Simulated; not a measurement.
```sh
dft run in.yaml --threads 2 --pin off --events-out ev --progress --plain --max-ram 4352MiB
```

```yaml
crystal:
  periodic: [false, false, false]
  atoms:
    - {symbol: F, position_ang: [0.784764, -0.951030, 2.001155]}
    - {symbol: C, position_ang: [0.044970, -0.850339, 0.739816]}
    - {symbol: Si, position_ang: [-0.038404, 0.132164, -0.598944]}
    - {symbol: H, position_ang: [-1.193615, -0.116310, -1.498157]}
    - {symbol: H, position_ang: [1.338856, -1.730511, 2.013470]}
basis:
  gaussian: {orbitals: def2-TZVPP}
total_charge: 1
hamiltonian: {xc: {name: wB97M-V}}
```

Describe the molecule in this file.

The species is CH₂FSi⁺. This geometry has C1 symmetry. Coordination: 1 F bent; 1 C bent; 1 Si bent.

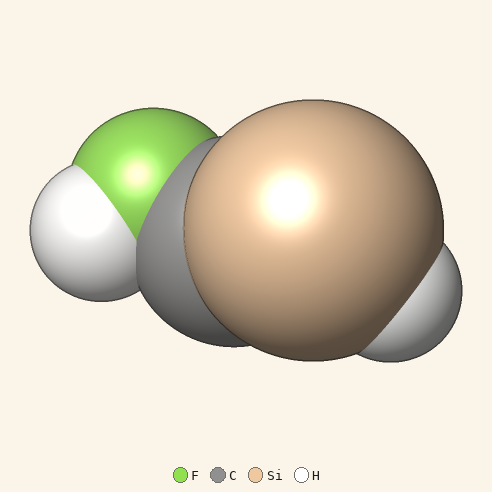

Cost: the wB97M-V/def2-TZVPP run behind this (5 atoms in its input) took 3.6 s of wall time on 2 threads of Intel Xeon 6975P-C. The host was shared, and the program was a development build.
